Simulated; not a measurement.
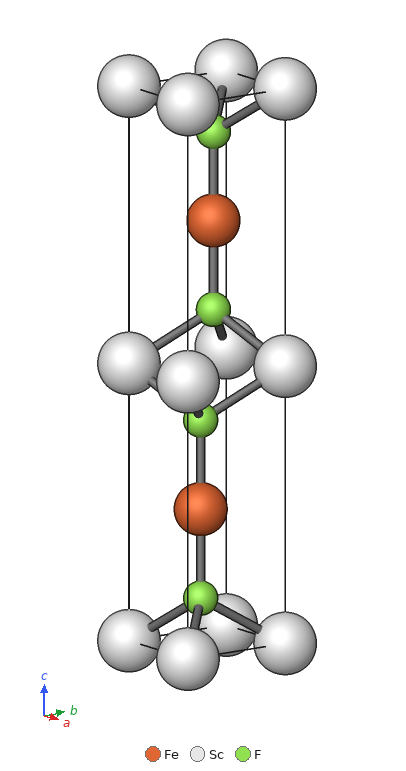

An orthographic ball-and-stick view of the structure, slightly off an axis. Lines trace the edges of the conventional unit cell. Cell: a = 3.27 Å, b = 3.27 Å, c = 11.60 Å, α = 90.00°, β = 90.00°, γ = 120.00°.

Where the cell comes from: a generated cell, made by putting these elements into a known structure type (the compound may or may not exist in this form). No relaxation was applied. The program was used for an electronic-structure calculation on it.

> Describe the arrangement of the atoms.

Formula: ScFeF2. The lattice is primitive hexagonal and the space group P6_3/mmc (No. 194). Its structure type: delafossite (2H) type. Content of the cell: 2 Sc, 2 Fe, 4 F (Z = 2). The coordination shell of Fe holds two F in a linear arrangement at about 1.9 Å. Sc sits among six F in a distorted octahedral arrangement at about 2.2 Å. Each F atom is coordinated by three Sc and one Fe in a distorted tetrahedral arrangement (about 2.2 Å to Sc, 1.9 Å to Fe). The bonds build a three-dimensional framework.

The calculation used DFT, PAW plane waves, PBE, with plane waves up to 420 eV, k-points about 0.37 Å⁻¹ apart, Fermi-Dirac smearing of 0.1 eV, spinor wavefunctions.

> Which atoms carry magnetic moments in this run, and how do they order?

The state reached is ferrimagnetic. Sizes: Sc 0.6 μB and Fe 2.4 μB; net moment 2.6 μB in the run's cell of 8 atoms.

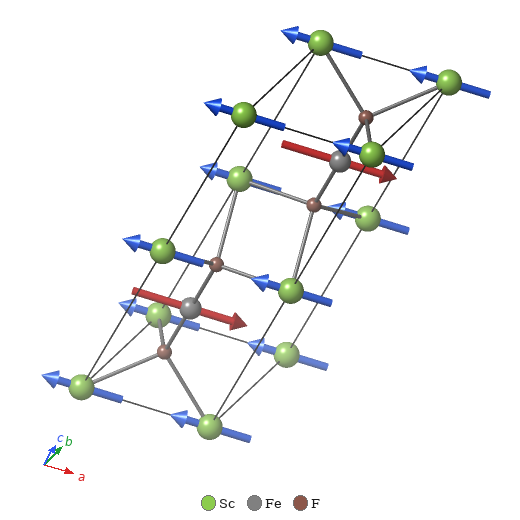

Site moments above 0.25 μB as arrows, small induced ones on non-metal atoms left out (red along the largest or up, blue against, purple across). The run's cell of 8 atoms is drawn, so axes and origin can differ from the first picture.

> Is the electronic structure metallic or gapped?

A metal: bands cross the Fermi level.

> How charged are the atoms, by the Bader scheme?

Sc +1.59 e; Fe +0.22 e; F -0.90 e.

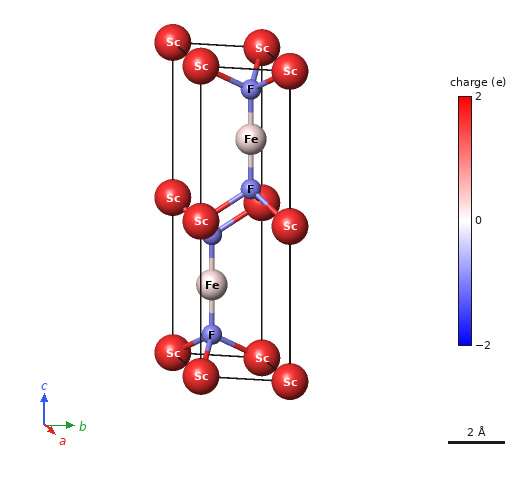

The atoms coloured by those charges. The run's cell of 8 atoms is drawn, so axes and origin can differ from the first picture.

> Is the structure in equilibrium?

No. The largest force is 1.78 eV/Å, on F. The pressure is 11.0 GPa, so the cell would expand. The stress isn't hydrostatic: its largest component is 20.0 GPa.

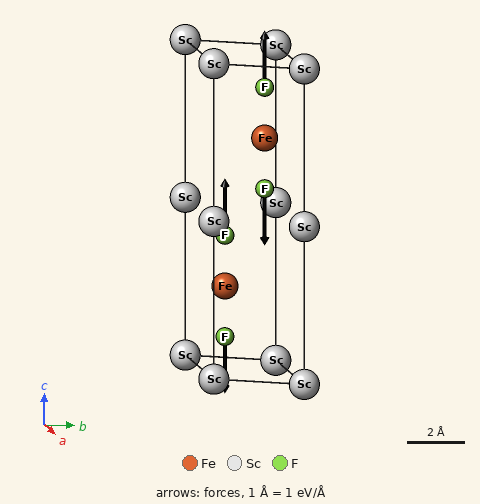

The forces as arrows. The run's cell of 8 atoms is drawn, so axes and origin can differ from the first picture.

Time and hardware: the run behind this (8 atoms in its input) took 53 s (wall time) on 4 threads (processor not recorded). The program was a development build.
